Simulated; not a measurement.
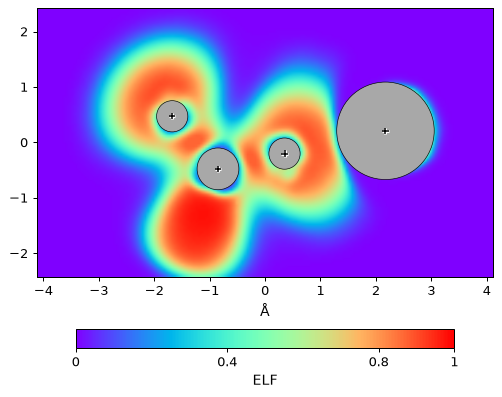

The electron localisation function on a plane through atoms (crosses mark nuclei in the plane; grey discs cover the cores).

Theory: isolated molecule in a Gaussian basis; Kohn-Sham density functional theory, functional PBE0.

Candidates:
A. CLiO2 (SMILES [Li][O][C+]=O) (charge +1, triplet)
B. AlLiOSe (SMILES [Li][Se][Al+][O-])
C. H3NS (SMILES NS)

Question: Which system is this?

Answer: Candidate A: CLiO2 on the molecular plane, which holds C, Li and O. C–O (1.23 Å): the ELF peaks at about 0.85 between the atoms: a short, strongly polar bond. Li–O (1.87 Å): the ELF peaks at about 0.90 in the valence shell of O, 0.6 Å from its nucleus, and falls to about 0.05 next to Li; a largely ionic contact.

Timing: 3 timed runs behind this (inputs of 4 to 5 atoms) needed 1.9 to 6.9 s of wall time each, on 1 to 2 threads of various AMD EPYC, Arm Neoverse and Intel Xeon processors. The hosts were shared, and the program was a development build.
